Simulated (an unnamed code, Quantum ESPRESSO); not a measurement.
# 2H-WSTe, 1 layer against a metal electrode, part 2 of 5

Aim: potential against charge for 2H-WSTe, 1 layer facing a metal electrode, and the capacitance that follows.

Quantum ESPRESSO 7.5; plane-wave DFT, PBE, GBRV ultrasoft pseudopotentials; geometry by the unnamed code with PAW datasets.

So far: Starting point; Geometry from the unnamed code.

### 3. SCF with pw.x: charge -0.0294 e

ESM with bc3 puts vacuum below and a metal electrode at the cell's upper end, z = c/2, which holds the counter charge and sets the zero of potential. tot_charge counts missing electrons, so a negative value adds electrons. The energies and forces that the log prints for charged cells are not used here.

Level of this step: plane-wave DFT, PBE, GBRV ultrasoft pseudopotentials (Quantum ESPRESSO 7.5).

q0.in reads:

```
&control
  prefix = 'q0'
  outdir = './out'
  pseudo_dir = './pseudo'
  calculation = 'scf'
  tprnfor = .true.
/
&system
  ibrav = 0
  nat = 3
  ntyp = 3
  ecutwfc = 40
  ecutrho = 200
  occupations = 'smearing'
  smearing = 'fd'
  degauss = 0.004
  assume_isolated = 'esm'
  esm_bc = 'bc3'
  tot_charge = -0.0294
/
&electrons
  conv_thr = 1e-08
  mixing_beta = 0.4
  electron_maxstep = 120
  mixing_mode = 'local-TF'
/
ATOMIC_SPECIES
  Te  127.6000  te_pbe_v1.uspp.F.UPF
  W   183.8400  w_pbe_v1.2.uspp.F.UPF
  S   32.0600  s_pbe_v1.4.uspp.F.UPF
CELL_PARAMETERS angstrom
  3.36648409563339 0.00000000000000 -0.00000000000000
  -1.68324204781669 2.91546074825479 -0.00000000000000
  -0.00000000000000 -0.00000000000000 19.71365019120000
ATOMIC_POSITIONS crystal
  Te  0.333333333333 0.666666666667 0.066143087497
  W   -0.000000000000 -0.000000000000 0.163112737058
  S   0.333333333333 0.666666666667 0.238214550070
K_POINTS automatic
  30 30 1 0 0 0
```

Started as:

```bash
$ OMP_NUM_THREADS=1 mpirun -n 4 pw.x -nk 4 -in q0.in > q0.out
```

Log:

```text
Program PWSCF v.7.5 starts
[citation notice left out]

     Parallel version (MPI & OpenMP), running on       4 processor cores
     Number of MPI processes:                 4
     Threads/MPI process:                     1

     MPI processes distributed on     1 nodes
[...]
Current dimensions of program PWSCF are:
     Max number of different atomic species (ntypx) = 10
     Max number of k-points (npk) =  40000
     Max angular momentum in pseudopotentials (lmaxx) =  4
     Message from routine setup:
     using ibrav=0 with symmetry is DISCOURAGED, use correct ibrav instead

     K-points division:     npool     =       4
     Subspace diagonalization in iterative solution of the eigenvalue problem:
     a serial algorithm will be used

     G-vector sticks info
     --------------------
     sticks:   dense  smooth     PW     G-vecs:    dense   smooth      PW
     Sum         559     439    139                62405    44519    7481

     Using Slab Decomposition

     bravais-lattice index     =            0
     lattice parameter (alat)  =       6.3617  a.u.
     unit-cell volume          =    1305.7121 (a.u.)^3
     number of atoms/cell      =            3
     number of atomic types    =            3
     number of electrons       =        26.03
     number of Kohn-Sham states=           17
     kinetic-energy cutoff     =      40.0000  Ry
     charge density cutoff     =     200.0000  Ry
     scf convergence threshold =      1.0E-08
     mixing beta               =       0.4000
     number of iterations used =            8  local-TF  mixing
     Exchange-correlation=  SLA  PW   PBX  PBC
                           (   1   4   3   4   0   0   0)

     Effective Screening Medium Method
     =================================
     Boundary Conditions: Vacuum-Slab-Metal
     total charge in unit cell        =  -0.0294
     grid points for fit at edges     =        4

     celldm(1)=   6.361733  celldm(2)=   0.000000  celldm(3)=   0.000000
     celldm(4)=   0.000000  celldm(5)=   0.000000  celldm(6)=   0.000000

     crystal axes: (cart. coord. in units of alat)
               a(1) = (   1.000000   0.000000  -0.000000 )
               a(2) = (  -0.500000   0.866025  -0.000000 )
               a(3) = (  -0.000000  -0.000000   5.855857 )

     reciprocal axes: (cart. coord. in units 2 pi/alat)
               b(1) = (  1.000000  0.577350  0.000000 )
               b(2) = (  0.000000  1.154701  0.000000 )
               b(3) = (  0.000000  0.000000  0.170769 )

     PseudoPot. # 1 for Te read from file:
     ./pseudo/te_pbe_v1.uspp.F.UPF
     Pseudo is Ultrasoft + core correction, Zval =  6.0
     Generated by new atomic code, or converted to UPF format
     Using radial grid of  891 points,  5 beta functions with:
                l(1) =   0
                l(2) =   0
                l(3) =   1
                l(4) =   1
                l(5) =   2
     Q(r) pseudized with  6 coefficients,  rinner =    1.800   1.800   1.800
                                                       1.800   1.800

     PseudoPot. # 2 for W  read from file:
     ./pseudo/w_pbe_v1.2.uspp.F.UPF
     Pseudo is Ultrasoft + core correction, Zval = 14.0
     Generated by new atomic code, or converted to UPF format
     Using radial grid of  923 points,  8 beta functions with:
                l(1) =   0
                l(2) =   0
                l(3) =   0
                l(4) =   1
                l(5) =   1
                l(6) =   2
                l(7) =   2
                l(8) =   3
     Q(r) pseudized with  6 coefficients,  rinner =    1.350   1.350   1.350
                                                       1.350   1.350   1.350
                                                       1.350

     PseudoPot. # 3 for S  read from file:
     ./pseudo/s_pbe_v1.4.uspp.F.UPF
     Pseudo is Ultrasoft + core correction, Zval =  6.0
     Generated by new atomic code, or converted to UPF format
     Using radial grid of  907 points,  6 beta functions with:
                l(1) =   0
                l(2) =   0
                l(3) =   1
                l(4) =   1
                l(5) =   2
                l(6) =   2
     Q(r) pseudized with  8 coefficients,  rinner =    1.300   1.300   1.300
                                                       1.300   1.300

     atomic species   valence    mass     pseudopotential
     Te                6.00   127.60000     Te( 1.00)
     W                14.00   183.84000     W ( 1.00)
     S                 6.00    32.06000     S ( 1.00)

      6 Sym. Ops. (no inversion) found

   Cartesian axes

     site n.     atom                  positions (alat units)
         1        Te     tau(   1) = (  -0.0000000   0.5773503   0.3873245  )
         2        W      tau(   2) = (   0.0000000  -0.0000000   0.9551649  )
         3        S      tau(   3) = (  -0.0000000   0.5773503   1.3949504  )

     number of k points=    91  Fermi-Dirac smearing, width (Ry)=  0.0040
                       cart. coord. in units 2pi/alat
        k(    1) = (   0.0000000   0.0000000   0.0000000), wk =   0.0022222
        k(    2) = (   0.0000000   0.0384900   0.0000000), wk =   0.0133333
        k(    3) = (   0.0000000   0.0769800   0.0000000), wk =   0.0133333
        k(    4) = (   0.0000000   0.1154701   0.0000000), wk =   0.0133333
        k(    5) = (   0.0000000   0.1539601   0.0000000), wk =   0.0133333
        k(    6) = (   0.0000000   0.1924501   0.0000000), wk =   0.0133333
        k(    7) = (   0.0000000   0.2309401   0.0000000), wk =   0.0133333
        k(    8) = (   0.0000000   0.2694301   0.0000000), wk =   0.0133333
        k(    9) = (   0.0000000   0.3079201   0.0000000), wk =   0.0133333
        k(   10) = (   0.0000000   0.3464102   0.0000000), wk =   0.0133333
[...]
k(   91) = (   0.3333333   0.5773503   0.0000000), wk =   0.0044444

     Dense  grid:    62405 G-vectors     FFT dimensions: (  30,  30, 180)

     Smooth grid:    44519 G-vectors     FFT dimensions: (  25,  25, 150)

     Initial potential from superposition of free atoms

     starting charge      25.8994, renormalised to      26.0294

     negative rho (up, down):  6.128E-02 0.000E+00
     Starting wfcs are   21 randomized atomic wfcs

     Self-consistent Calculation

     iteration #  1     ecut=    40.00 Ry     beta= 0.40
     Davidson diagonalization with overlap
[...]
total energy              =    -209.81599435 Ry
     estimated scf accuracy    <       0.03419514 Ry

     iteration #  5     ecut=    40.00 Ry     beta= 0.40
[...]
negative rho (up, down):  6.477E-02 0.000E+00

[...]
total energy              =    -209.80914235 Ry
     estimated scf accuracy    <       0.02787718 Ry

     iteration #  6     ecut=    40.00 Ry     beta= 0.40
[...]
negative rho (up, down):  6.428E-02 0.000E+00

[...]
total energy              =    -209.81090619 Ry
     estimated scf accuracy    <       0.00707863 Ry

     iteration #  7     ecut=    40.00 Ry     beta= 0.40
[...]
negative rho (up, down):  6.378E-02 0.000E+00

[...]
total energy              =    -209.81770490 Ry
     estimated scf accuracy    <       0.00254490 Ry

     iteration #  8     ecut=    40.00 Ry     beta= 0.40
[...]
negative rho (up, down):  6.353E-02 0.000E+00

[...]
total energy              =    -209.81863846 Ry
     estimated scf accuracy    <       0.00498346 Ry

     iteration #  9     ecut=    40.00 Ry     beta= 0.40
[...]
negative rho (up, down):  6.353E-02 0.000E+00

[...]
total energy              =    -209.81892567 Ry
     estimated scf accuracy    <       0.00251082 Ry

     iteration # 10     ecut=    40.00 Ry     beta= 0.40
[...]
negative rho (up, down):  6.370E-02 0.000E+00

[...]
total energy              =    -209.81793422 Ry
     estimated scf accuracy    <       0.00323648 Ry

     iteration # 11     ecut=    40.00 Ry     beta= 0.40
[...]
negative rho (up, down):  6.357E-02 0.000E+00

[...]
total energy              =    -209.81754842 Ry
     estimated scf accuracy    <       0.00075627 Ry

     iteration # 12     ecut=    40.00 Ry     beta= 0.40
[...]
c_bands:  1 eigenvalues not converged
     c_bands:  1 eigenvalues not converged
     c_bands:  1 eigenvalues not converged
     c_bands:  1 eigenvalues not converged
     c_bands:  1 eigenvalues not converged
[...]
negative rho (up, down):  6.361E-02 0.000E+00

[...]
total energy              =    -209.81802491 Ry
     estimated scf accuracy    <       0.00032474 Ry

     iteration # 13     ecut=    40.00 Ry     beta= 0.40
[...]
c_bands:  1 eigenvalues not converged
     c_bands:  1 eigenvalues not converged
[...]
negative rho (up, down):  6.390E-02 0.000E+00

[...]
total energy              =    -209.81810239 Ry
     estimated scf accuracy    <       0.00021408 Ry

     iteration # 14     ecut=    40.00 Ry     beta= 0.40
[...]
negative rho (up, down):  6.369E-02 0.000E+00

[...]
total energy              =    -209.81806796 Ry
     estimated scf accuracy    <       0.00051080 Ry

[...]
iteration # 26     ecut=    40.00 Ry     beta= 0.40
[...]
negative rho (up, down):  6.424E-02 0.000E+00

[...]
total energy              =    -209.81832764 Ry
     estimated scf accuracy    <       0.00000194 Ry

     iteration # 27     ecut=    40.00 Ry     beta= 0.40
[...]
negative rho (up, down):  6.424E-02 0.000E+00

[...]
total energy              =    -209.81832195 Ry
     estimated scf accuracy    <       0.00000048 Ry

     iteration # 28     ecut=    40.00 Ry     beta= 0.40
[...]
negative rho (up, down):  6.424E-02 0.000E+00

[...]
total energy              =    -209.81831992 Ry
     estimated scf accuracy    <       0.00000005 Ry

     iteration # 29     ecut=    40.00 Ry     beta= 0.40
[...]
negative rho (up, down):  6.424E-02 0.000E+00

[...]
total energy              =    -209.81831887 Ry
     estimated scf accuracy    <       0.00000001 Ry

     iteration # 30     ecut=    40.00 Ry     beta= 0.40
[...]
negative rho (up, down):  6.424E-02 0.000E+00

[...]
total energy              =    -209.81831872 Ry
     estimated scf accuracy    <       0.00000003 Ry

     iteration # 31     ecut=    40.00 Ry     beta= 0.40
[...]
negative rho (up, down):  6.424E-02 0.000E+00

[...]
total energy              =    -209.81831913 Ry
     estimated scf accuracy    <       0.00000003 Ry

     iteration # 32     ecut=    40.00 Ry     beta= 0.40
[...]
negative rho (up, down):  6.424E-02 0.000E+00

[...]
total energy              =    -209.81831930 Ry
     estimated scf accuracy    <       0.00000001 Ry

     iteration # 33     ecut=    40.00 Ry     beta= 0.40
[...]
negative rho (up, down):  6.424E-02 0.000E+00

[...]
End of self-consistent calculation

          k = 0.0000 0.0000 0.0000 (  5571 PWs)   bands (ev):

   -77.6413 -41.8674 -41.7596 -41.7596 -17.6136 -16.2517  -9.5740  -6.4123
    -6.4123  -6.1869  -4.4187  -4.4187  -3.4945  -0.8478  -0.8478   0.1058
     0.1059

          k = 0.0000 0.0385 0.0000 (  5567 PWs)   bands (ev):

   -77.6413 -41.8672 -41.7615 -41.7600 -17.5977 -16.2410  -9.5547  -6.4952
    -6.4050  -6.1400  -4.4544  -4.4365  -3.4987  -0.8757  -0.8321  -0.0838
     0.0848

          k = 0.0000 0.0770 0.0000 (  5589 PWs)   bands (ev):

   -77.6410 -41.8661 -41.7678 -41.7615 -17.5507 -16.2092  -9.4972  -6.6644
    -6.3852  -6.0784  -4.5572  -4.4858  -3.5167  -0.9438  -0.7948  -0.3519
     0.0327

          k = 0.0000 0.1155 0.0000 (  5609 PWs)   bands (ev):

   -77.6407 -41.8645 -41.7775 -41.7640 -17.4738 -16.1561  -9.4035  -6.8709
    -6.3573  -6.0511  -4.7151  -4.5541  -3.5621  -1.0324  -0.7661  -0.6899
    -0.0169

          k = 0.0000 0.1540 0.0000 (  5629 PWs)   bands (ev):

   -77.6402 -41.8623 -41.7903 -41.7672 -17.3696 -16.0817  -9.2767  -7.1002
    -6.3293  -6.0765  -4.9104  -4.6245  -3.6479  -1.2211  -0.9022  -0.7869
    -0.0195

          k = 0.0000 0.1925 0.0000 (  5621 PWs)   bands (ev):

   -77.6396 -41.8595 -41.8055 -41.7708 -17.2418 -15.9857  -9.1228  -7.3422
    -6.3112  -6.1761  -5.1154  -4.6789  -3.7793  -1.5131  -0.9104  -0.8711
     0.0412

[...]
the Fermi energy is    -2.2766 ev

!    total energy              =    -209.81831814 Ry
     estimated scf accuracy    <          6.4E-09 Ry
     smearing contrib. (-TS)   =      -0.00042561 Ry
     internal energy E=F+TS    =    -209.81789253 Ry

     The total energy is F=E-TS. E is the sum of the following terms:
     one-electron contribution =   -5544.33387294 Ry
     hartree contribution      =    2768.81629096 Ry
     xc contribution           =     -64.18528874 Ry
     ewald contribution        =    2629.88497818 Ry

     convergence has been achieved in  33 iterations

     negative rho (up, down):  6.424E-02 0.000E+00

     Forces acting on atoms (cartesian axes, Ry/au):

     atom    1 type  1   force =     0.00000000    0.00000000   -0.00828080
     atom    2 type  2   force =     0.00000000    0.00000000    0.00804982
     atom    3 type  3   force =     0.00000000    0.00000000    0.00064007

     Total force =     0.011566     Total SCF correction =     0.000303

[...]
=------------------------------------------------------------------------------=
   JOB DONE.
=------------------------------------------------------------------------------=
[...]
```

Read from the output:

```
Fermi energy                                                   : -2.277 eV
vacuum line at the lower end of the cell, over the Fermi level : 3.129 eV
slope of the potential above                                   : -0.5391 eV/Å
vacuum line at the upper end of the cell, over the Fermi level : 2.278 eV
```

The potential energy, planar mean oscillates, so the rows of the table below give means over windows of 1 Å about each position, cut where the curve ends. Its maxima inside the range that stand out by 2 % of the span (Å: eV): 1.3: 22.0, 4.0: -7.72, 6.6: 3.89. Its minima: 0.3: -1.13, 3.2: -11.9, 4.6: -13.0.

Electrostatic potential energy of an electron; zero at the Fermi level. Potential energy, planar mean against z; means over each step:

| z (Å) | potential energy, planar mean (eV) |
| --- | --- |
| -9 | 3.13 |
| -8 | 3.13 |
| -7 | 3.13 |
| -6 | 3.13 |
| -5 | 3.13 |
| -4 | 3.13 |
| -3 | 3.13 |
| -2 | 3.12 |
| -1 | 2.97 |
| 0 | 0.973 |
| 1 | 14.0 |
| 2 | 3.23 |
| 3 | -10.4 |
| 4 | -9.35 |
| 5 | -7.87 |
| 6 | 3.11 |
| 7 | 3.75 |
| 8 | 3.28 |
| 9 | 2.74 |

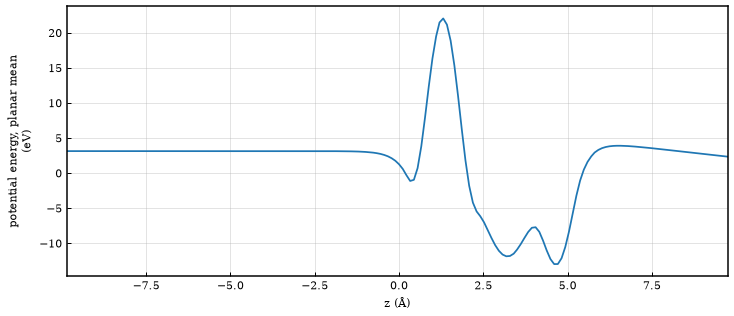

Potential energy, planar mean against z.

The run needed 33 iterations to bring the estimated error under 1e-08 Ry.

Inside the slab this potential holds the local part of the pseudopotentials, which can be repulsive at the nuclei; only its value in the vacuum has a meaning of its own.

Gauss's law asks for a slope of 180.95 q/A = -0.542 eV/Å in the gap; the run gives -0.539.

### 4. Self-consistent run: charge -0.0147 e

The charge is stepped; where the run before has converged, its density is the start.

q1.in, as its differences from the input of step 3:

```diff
@@ -1,3 +1,3 @@
 &control
-  prefix = 'q0'
+  prefix = 'q1'
   outdir = './out'
@@ -18,3 +18,3 @@
   esm_bc = 'bc3'
-  tot_charge = -0.0294
+  tot_charge = -0.0147
 /
@@ -25,2 +25,3 @@
   mixing_mode = 'local-TF'
+  startingpot = 'file'
 /
```

Started as:

```bash
$ cp -r out/q0.save out/q1.save
$ OMP_NUM_THREADS=1 mpirun -n 4 pw.x -nk 4 -in q1.in > q1.out
```

Log:

```text
[banner, memory and clock lines left out]
Program PWSCF v.7.5 starts
[...]
Message from routine setup:
[...]
number of electrons       =        26.01
     number of Kohn-Sham states=           17
     kinetic-energy cutoff     =      40.0000  Ry
     charge density cutoff     =     200.0000  Ry
[...]
number of k points=    91  Fermi-Dirac smearing, width (Ry)=  0.0040
[...]
Dense  grid:    62405 G-vectors     FFT dimensions: (  30,  30, 180)
[...]
The initial density is read from file :
[...]
negative rho (up, down):  6.420E-02 0.000E+00
     Starting wfcs are   21 randomized atomic wfcs
[...]
negative rho (up, down):  6.422E-02 0.000E+00
[...]
estimated scf accuracy    <       0.01162755 Ry
[...]
negative rho (up, down):  6.425E-02 0.000E+00
[...]
estimated scf accuracy    <       0.00707106 Ry
[...]
negative rho (up, down):  6.403E-02 0.000E+00
[...]
estimated scf accuracy    <       0.00046223 Ry
[...]
negative rho (up, down):  6.395E-02 0.000E+00
[...]
estimated scf accuracy    <       0.00121676 Ry
[...]
negative rho (up, down):  6.390E-02 0.000E+00
[...]
estimated scf accuracy    <       0.00010150 Ry
[...]
negative rho (up, down):  6.391E-02 0.000E+00
[...]
estimated scf accuracy    <       0.00032114 Ry
[...]
negative rho (up, down):  6.393E-02 0.000E+00
[...]
estimated scf accuracy    <       0.00024566 Ry
[...]
negative rho (up, down):  6.393E-02 0.000E+00
[...]
estimated scf accuracy    <       0.00001085 Ry
[...]
negative rho (up, down):  6.395E-02 0.000E+00
[...]
estimated scf accuracy    <       0.00000692 Ry
[...]
negative rho (up, down):  6.411E-02 0.000E+00
[...]
estimated scf accuracy    <       0.00000396 Ry
[...]
negative rho (up, down):  6.414E-02 0.000E+00
[...]
estimated scf accuracy    <       0.00002380 Ry
[...]
negative rho (up, down):  6.418E-02 0.000E+00
[...]
estimated scf accuracy    <       0.00000094 Ry
[...]
negative rho (up, down):  6.418E-02 0.000E+00
[...]
estimated scf accuracy    <       0.00000135 Ry
[...]
negative rho (up, down):  6.421E-02 0.000E+00
[...]
estimated scf accuracy    <       0.00000062 Ry
[...]
negative rho (up, down):  6.425E-02 0.000E+00
[...]
estimated scf accuracy    <       0.00000016 Ry
[...]
negative rho (up, down):  6.424E-02 0.000E+00
[...]
estimated scf accuracy    <       0.00000010 Ry
[...]
negative rho (up, down):  6.424E-02 0.000E+00
[...]
estimated scf accuracy    <       0.00000007 Ry
[...]
negative rho (up, down):  6.426E-02 0.000E+00
[...]
the Fermi energy is    -3.4372 ev
!    total energy              =    -209.81518947 Ry
     estimated scf accuracy    <          8.6E-09 Ry
     smearing contrib. (-TS)   =      -0.00025326 Ry
     internal energy E=F+TS    =    -209.81493621 Ry
[...]
one-electron contribution =   -5542.20602644 Ry
     hartree contribution      =    2766.68299352 Ry
     xc contribution           =     -64.17688148 Ry
     ewald contribution        =    2629.88497818 Ry
     convergence has been achieved in  18 iterations
     negative rho (up, down):  6.426E-02 0.000E+00
[...]
Total force =     0.010037     Total SCF correction =     0.000244
[...]
```

This step gave:

| Quantity | Value |
| --- | --- |
| Fermi energy | -3.437 eV |
| vacuum line at the lower end of the cell, over the Fermi level | 3.154 eV |
| slope of the potential above | -0.2695 eV/Å |
| vacuum line at the upper end of the cell, over the Fermi level | 3.438 eV |

The electrode's potential over the Fermi level goes from 2.278 to 3.438 eV, the far face's from 3.129 to 3.154 eV.

(Continued in part 3 of 5.)

[Logs are printed without paths, hosts, clocks, repeated set-up lines and the standing remarks that a program may print on its own settings, such as how far it seeks lower states.]

[Hosts, paths, dates, database ids (printed as entryN), source tags and the programs' standing remarks are cut or masked in the printed files.]

[Maps of the electrostatic potential energy from the unnamed code leave out the sawtooth potential of an applied field or a dipole correction, so their vacuum need not be flat; planar profiles and work functions include it.]
